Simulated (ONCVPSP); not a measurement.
**An ONCV potential for zinc, from input to tests**

Do these settings give a usable potential? It is generated, then checked for transferability, scattering, ghosts and hardness.

The numbers are computed with ONCVPSP 4.0.1 (PBE, scalar-relativistic, spin-unpolarised reference atom).

## (1) The design

Typed settings, in words:

| Item | Value |
| --- | --- |
| element | zinc (Zn, Z = 30) |
| type | optimised norm-conserving Vanderbilt (ONCV) |
| frozen core | [Ne] |
| valence charge | 20 |
| reference configuration | 3s2 3p6 3d10 4s1.5 (charge +0.5) |
| partial waves | 3s+4s: rc 0.95 bohr, ncon 4, nbas 7, qcut 15.2 1/bohr, 2 projectors; 3p: rc 0.65 bohr, ncon 3, nbas 7, qcut 11 1/bohr, 2 projectors, debl 3.4 Ha; 3d: rc 0.85 bohr, ncon 4, nbas 9, qcut 20 1/bohr, 2 projectors, debl 2.7 Ha; f scattering state at 0.25 Ha: rc 1.00 bohr, ncon 4, nbas 7, qcut 11.1 1/bohr, 2 projectors, debl 0.6 Ha |
| local potential | polynomial inside 0.40 bohr (lpopt 5, dvloc0 0 Ha) |
| core correction | not asked for |

An earlier all-electron run gives the scale for the radii.

All-electron outer shells of the reference configuration (PBE, scalar-relativistic, ld1.x):

```tsv
shell	level (eV)	outermost node (bohr)	outermost maximum (bohr)
2p	-1008.58	–	0.15
3s	-133.85	0.28	0.59
3p	-88.02	0.25	0.59
3d	-14.74	–	0.57
4s	-9.84	0.85	2.04
4p	-4.24	0.92	2.75
```

## (2) Generation

The input, Zn.dat:

```
# ATOM AND REFERENCE CONFIGURATION
# atsym  z   nc   nv     iexc    psfile
  Zn 30.00    3    4        4      upf
#
#   n    l    f
    1    0    2.00
    2    0    2.00
    2    1    6.00
    3    0    2.00
    3    1    6.00
    3    2   10.00
    4    0    1.50
#
# PSEUDOPOTENTIAL AND OPTIMIZATION
# lmax
    3
#
#   l,   rc,      ep,       ncon, nbas, qcut
    0    0.95    0.00    4    7   15.20
    1    0.65    0.00    3    7   11.00
    2    0.85    0.00    4    9   20.00
    3    1.00    0.25    4    7   11.10
#
# LOCAL POTENTIAL
# lloc, lpopt,  rc(5),   dvloc0
    4    5    0.40    0.00
#
# VANDERBILT-KLEINMAN-BYLANDER PROJECTORs
# l, nproj, debl
    0    2    2.60
    1    2    3.40
    2    2    2.70
    3    2    0.60
#
# MODEL CORE CHARGE
# icmod, fcfact, rcfact
    0    0.00    0.00
#
# LOG DERIVATIVE ANALYSIS
# epsh1, epsh2, depsh
   -6.00    5.00    0.04
#
# OUTPUT GRID
# rlmax, drl
    6.00    0.01
#
# TEST CONFIGURATIONS
# ncnf
    4
# nvcnf
#   n    l    f
    4
    3    0    2.00
    3    1    6.00
    3    2   10.00
    4    0    2.00
#
    4
    3    0    2.00
    3    1    6.00
    3    2   10.00
    4    0    1.00
#
    4
    3    0    2.00
    3    1    6.00
    3    2   10.00
    4    0    0.00
#
    5
    3    0    2.00
    3    1    6.00
    3    2   10.00
    4    0    0.00
    4    1    1.00
#
```

Launch:

```
oncvpsp.x < Zn.dat > Zn.out
```

Output in Zn.out (without the consistency checks and plot data):

```text
ONCVPSP  (Optimized Norm-Conservinng Vanderbilt PSeudopotential)
scalar-relativistic version 4.0.1

#   n    l    f        energy (Ha)
    1    0    2.00    -3.5023462E+02
    2    0    2.00    -4.2734871E+01
    2    1    6.00    -3.7064580E+01
    3    0    2.00    -4.9188384E+00
    3    1    6.00    -3.2348861E+00
    3    2   10.00    -5.4168224E-01
    4    0    1.50    -3.6163465E-01

Reference configufation results
  iterations    28
  all-electron total energy (Ha)   -1.79587392D+03

Begin loop to  construct optimized pseudo wave functions
and semi-local pseudopoentials for all angular momenta

Calculating optimized projector #   1

 for l=   0

    Fraction of norm inside rc  0.859330
    Optimizing pswf for qcut=  15.22 a_B^-1,  ecut= 115.82 Ha
    Residual kinetic energy error=  2.62D-07 Ha

    Energy error per electron        Cutoff
         Ha          eV             Ha
         0.01000     0.27211       58.14
         0.00100     0.02721       73.74
         0.00010     0.00272       86.68
         0.00001     0.00027       97.61

Calculating optimized projector #   2

 for l=   0

    Fraction of norm inside rc  0.028989
    Optimizing pswf for qcut=  15.22 a_B^-1,  ecut= 115.82 Ha
    Residual kinetic energy error=  2.37D-08 Ha

    Energy error per electron        Cutoff
         Ha          eV             Ha
         0.01000     0.27211       40.47
         0.00100     0.02721       60.90
         0.00010     0.00272       77.48
         0.00001     0.00027       90.96

   Wellstate for l =  1  n =  4
     eigenvalue =   0.1651
     asymptotic potential =   0.6651
     half-point radius =  2.6643

Calculating optimized projector #   1

 for l=   1

    Fraction of norm inside rc  0.464441
    Optimizing pswf for qcut=  11.03 a_B^-1,  ecut=  60.82 Ha
    Residual kinetic energy error=  2.02D-03 Ha

    Energy error per electron        Cutoff
         Ha          eV             Ha
         0.01000     0.27211       36.72
         0.00100     0.02721      125.55
         0.00010     0.00272      390.07

Calculating optimized projector #   2

 for l=   1

    Fraction of norm inside rc  0.031672
    Optimizing pswf for qcut=  11.03 a_B^-1,  ecut=  60.82 Ha
    Residual kinetic energy error=  1.95D-04 Ha

    Energy error per electron        Cutoff
         Ha          eV             Ha
         0.01000     0.27211       28.40
         0.00100     0.02721       38.58
         0.00010     0.00272      112.34
         0.00001     0.00027      516.01

   Wellstate for l =  2  n =  5
     eigenvalue =   2.1583
     asymptotic potential =   2.6583
     half-point radius =  3.1442

Calculating optimized projector #   1

 for l=   2

    Fraction of norm inside rc  0.568957
    Optimizing pswf for qcut=  19.99 a_B^-1,  ecut= 199.75 Ha
    Residual kinetic energy error=  4.13D-07 Ha

    Energy error per electron        Cutoff
         Ha          eV             Ha
         0.01000     0.27211      117.37
         0.00100     0.02721      141.85
         0.00010     0.00272      162.43
         0.00001     0.00027      177.14

Calculating optimized projector #   2

 for l=   2

    Fraction of norm inside rc  0.047010
    Optimizing pswf for qcut=  19.99 a_B^-1,  ecut= 199.75 Ha
    Residual kinetic energy error=  8.71D-08 Ha

    Energy error per electron        Cutoff
         Ha          eV             Ha
         0.01000     0.27211       98.10
         0.00100     0.02721      128.28
         0.00010     0.00272      152.37
         0.00001     0.00027      171.32

   Wellstate for l =  3  n =  4
     eigenvalue =   0.2500
     asymptotic potential =   0.7500
     half-point radius =  9.4146

   Wellstate for l =  3  n =  5
     eigenvalue =   0.8500
     asymptotic potential =   1.3500
     half-point radius =  6.7777

Calculating optimized projector #   1

 for l=   3

    Fraction of norm inside rc  0.000032
    Optimizing pswf for qcut=  11.09 a_B^-1,  ecut=  61.47 Ha
    Residual kinetic energy error=  3.89D-08 Ha

    Energy error per electron        Cutoff
         Ha          eV             Ha
         0.01000     0.27211        0.92
         0.00100     0.02721        2.01
         0.00010     0.00272        6.12
         0.00001     0.00027       19.03

Calculating optimized projector #   2

 for l=   3

    Fraction of norm inside rc  0.000647
    Optimizing pswf for qcut=  11.09 a_B^-1,  ecut=  61.47 Ha
    Residual kinetic energy error=  8.44D-07 Ha

    Energy error per electron        Cutoff
         Ha          eV             Ha
         0.01000     0.27211        3.08
         0.00100     0.02721        9.80
         0.00010     0.00272       26.20
         0.00001     0.00027       45.20

Construct Vanderbilt / Kleinmman-Bylander projectors

B matrix Hermiticity error, ll=   0
   1   2    6.1775E-04

  Orthonormal projector coefficients  4.9535E+01  4.2729E+00

B matrix Hermiticity error, ll=   1
   1   2    4.9392E-04

  Orthonormal projector coefficients  3.1138E+01  5.5885E+00

B matrix Hermiticity error, ll=   2
   1   2   -3.2667E-04

  Orthonormal projector coefficients -8.7461E+00 -8.1796E+00

B matrix Hermiticity error, ll=   3
   1   2    2.0455E-08

  Orthonormal projector coefficients -8.8253E+01 -3.5532E+01

Pseudoatom total energy -225.929349

Diagnostic tests using Vanderbilt-Kleinman-Bylander pseudopotentials
  1 or more projectors used as specified by nproj input data

   l    rcore       rmatch      e in        delta e   norm test  slope test

   0   0.9522510   0.9811634  -4.9188384  -0.0000237   1.0002429   1.0002515
   0   0.9522510   0.9811634  -0.3616347   0.0000132   1.0000966   1.0000914

   1   0.6532489   0.6730829  -3.2348861   0.0001354   1.0002439   1.0006389
   1   0.6532489   0.6730829   0.1651139   0.0007504   1.0006293   1.0006293

   2   0.8550427   0.8810036  -0.5416822  -0.0000105   1.0001657   1.0001515
   2   0.8550427   0.8810036   2.1583178  -0.0000621   1.0004876   1.0004876

   3   1.0049241   1.0354358   0.2500000   0.0001100   1.0001032   1.0001032
   3   1.0049241   1.0354358   0.8500000   0.0001237   1.0001242   1.0001242

 Testing for bound ghosts
   n   l    E NL Schr. Eq   E Basis Diag.   E Cutoff

   1   0       -4.918862       -4.918806    208.56
   2   0       -0.361621        0.077292    208.56

   2   1       -3.234751       -3.211916    518.49

   3   2       -0.541693       -0.509119    605.60

 Testing for highly-localized positive-energy ghosts
       l    <radius>/rc     E Basis Diag.   E Cutoff

       0        0.225827       10.074615    208.56  WARNING - GHOST(+)

       3        0.663893        9.148387    288.45  WARNING - GHOST(+)

       3        0.853342       60.333345    288.45  WARNING - GHOST(+)

Test configuration 0

   n   l     f        eae           eps        diff
   1   0  2.0000 -350.23462432
   2   0  2.0000  -42.73487074
   2   1  6.0000  -37.06457964
   3   0  2.0000   -4.91883836   -4.91886206   -2.37D-05
   3   1  6.0000   -3.23488610   -3.23475067    1.35D-04
   3   2 10.0000   -0.54168224   -0.54169270   -1.05D-05
   4   0  1.5000   -0.36163465   -0.36162144    1.32D-05

    Total energies and differences
      AE_ref= -1.79587392D+03  AE_tst= -1.79587392D+03  dif=  0.00D+00
      PS_ref= -2.25929349D+02  PS_tst= -2.25929349D+02  dif= -7.39D-13
      PSP excitation error=  7.39D-13

Test configuration 1

   n   l     f        eae           eps        diff
   1   0  2.0000 -350.06445616
   2   0  2.0000  -42.56792348
   2   1  6.0000  -36.89736575
   3   0  2.0000   -4.74920109   -4.74930733   -1.06D-04
   3   1  6.0000   -3.06498485   -3.06493124    5.36D-05
   3   2 10.0000   -0.37265387   -0.37264301    1.09D-05
   4   0  2.0000   -0.21971926   -0.21971509    4.17D-06

    Total energies and differences
      AE_ref= -1.79587392D+03  AE_tst= -1.79601874D+03  dif= -1.45D-01
      PS_ref= -2.25929349D+02  PS_tst= -2.26074181D+02  dif= -1.45D-01
      PSP excitation error=  1.07D-05

Test configuration 2

   n   l     f        eae           eps        diff
   1   0  2.0000 -350.42135238
   2   0  2.0000  -42.91734076
   2   1  6.0000  -37.24740084
   3   0  2.0000   -5.10449800   -5.10441727    8.07D-05
   3   1  6.0000   -3.42081080   -3.42056953    2.41D-04
   3   2 10.0000   -0.72618666   -0.72622404   -3.74D-05
   4   0  1.0000   -0.51441851   -0.51438947    2.90D-05

    Total energies and differences
      AE_ref= -1.79587392D+03  AE_tst= -1.79565534D+03  dif=  2.19D-01
      PS_ref= -2.25929349D+02  PS_tst= -2.25710756D+02  dif=  2.19D-01
      PSP excitation error= -1.32D-05

Test configuration 3

   n   l     f        eae           eps        diff
   1   0  2.0000 -350.83756540
   2   0  2.0000  -43.32207430
   2   1  6.0000  -37.65307431
   3   0  2.0000   -5.51656336   -5.51622156    3.42D-04
   3   1  6.0000   -3.83325218   -3.83273863    5.14D-04
   3   2 10.0000   -1.13393886   -1.13405043   -1.12D-04

    Total energies and differences
      AE_ref= -1.79587392D+03  AE_tst= -1.79497759D+03  dif=  8.96D-01
      PS_ref= -2.25929349D+02  PS_tst= -2.25032987D+02  dif=  8.96D-01
      PSP excitation error= -2.89D-05

Test configuration 4

   n   l     f        eae           eps        diff
   1   0  2.0000 -350.48922911
   2   0  2.0000  -42.98114399
   2   1  6.0000  -37.31139262
   3   0  2.0000   -5.17234437   -5.17220402    1.40D-04
   3   1  6.0000   -3.48873551   -3.48843633    2.99D-04
   3   2 10.0000   -0.79188473   -0.79196789   -8.32D-05
   4   1  1.0000   -0.31912637   -0.31909770    2.87D-05

    Total energies and differences
      AE_ref= -1.79587392D+03  AE_tst= -1.79542293D+03  dif=  4.51D-01
      PS_ref= -2.25929349D+02  PS_tst= -2.25478327D+02  dif=  4.51D-01
      PSP excitation error= -2.92D-05
```

It took 3.9 s on 1 thread, shared host.

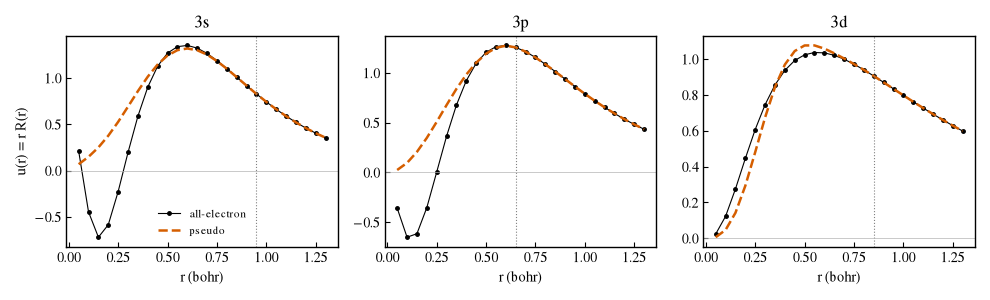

All-electron and pseudo partial waves (3s, 3p, 3d), with the matching radii dotted. The curves join 26 sampled radii, too few to resolve the innermost nodes.

## (3) The configuration tests of the same run

The tests as a table, with energies relative to 3s2 3p6 3d10 4s1.5.

```csv
valence configuration,charge,ΔE all-electron (eV),error AE − PS (meV)
3s2 3p6 3d10 4s2,0,-3.941,+0.3
3s2 3p6 3d10 4s1,+1,5.948,-0.4
3s2 3p6 3d10 4s0,+2,24.390,-0.8
3s2 3p6 3d10 4s0 4p1,+1,12.272,-0.8
```

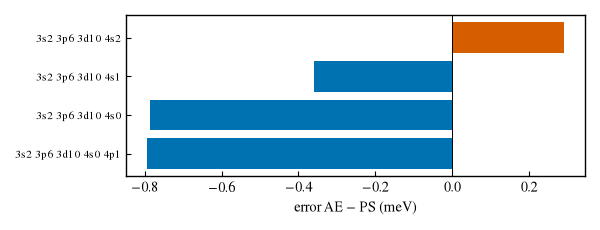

Error of the potential in each test configuration.

## (4) Logarithmic derivatives

Taken from the files of the generation run. The phase is arctan(r·R′/R) of the radial function R, unwrapped, with energies in Ha. A pole is an energy at which the radial function vanishes at the test radius. The pseudo phase is shifted by a multiple of π to meet the all-electron one at the reference energy. Levels narrower than the energy grid can be missing from the poles. The last column is the largest difference on the grid between −0.5 and +0.5 Ha.

| channel | radius (bohr) | reference (Ha) | poles AE | poles PS | window around the reference with phases within 0.05 rad (Ha) | largest difference near zero (rad) |
| --- | --- | --- | --- | --- | --- | --- |
| s | 0.96 | -0.36 | -2.61 | -2.61 | the whole range | 0.000 |
| p | 0.66 | -3.23 | none | none | the whole range | 0.000 |
| d | 0.87 | -0.54 | 2.85 | 2.85 | the whole range | 0.000 |
| f | 1.02 | 0.25 | none | none | the whole range | 0.000 |

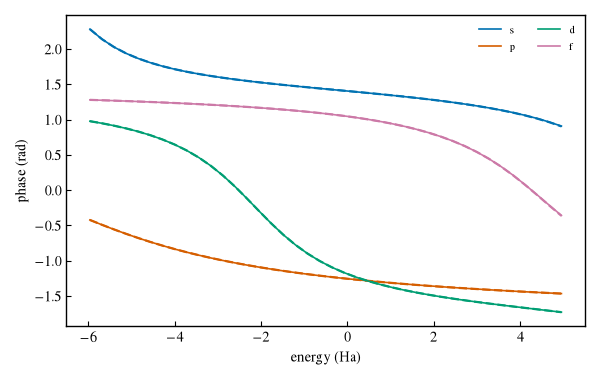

Phases by channel: all-electron solid, pseudo dashed.

## (5) Plane-wave cutoff and ghosts

Read off the output, the cutoffs (Ha) at which the residual kinetic energy of the hardest occupied pseudo-wave falls to 1 and 0.1 mHa per electron: 142 Ha and 390 Ha.

The program's own ghost test: no bound ghost flagged; GHOST(+) flagged for s at 274.1 eV, f at 248.9 eV, f at 1641.8 eV.

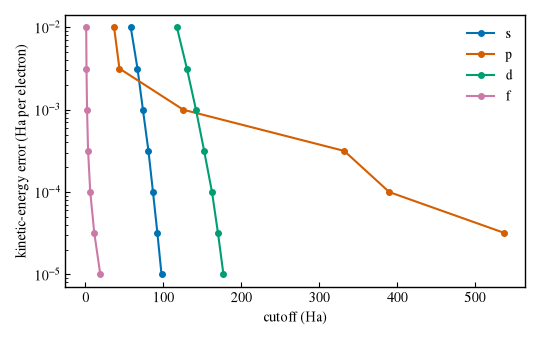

Convergence profile of the first projector's wave in each channel.

## (6) Outcome

| quantity | value |
| --- | --- |
| cutoffs for 1 and 0.1 mHa per electron, occupied waves | 142 Ha and 390 Ha |
| bound ghosts | none found |
| GHOST(+) flags | s at 274 eV, f at 249 eV, f at 1642 eV |
| largest test error (AE − PS) | -0.8 meV, for 3s2 3p6 3d10 4s0 4p1 |
| largest phase difference near zero energy, channels read | 0.000 rad |

The worst unpolarised test, 3s2 3p6 3d10 4s0 4p1, is off by 0.8 meV on 12.3 eV; by total energies transferability rates as very good. The potential is very hard: the looser tolerance needs 142 Ha. The tighter tolerance needs 390 Ha, and converged work needs a cutoff nearer that. The program's ghost test flags no bound state. Near zero energy the phases of the channels with partial waves agree within 0.001 rad. The program also flags highly localised states, GHOST(+) (s, f). These are tests on the free atom; a crystal test is still owed.
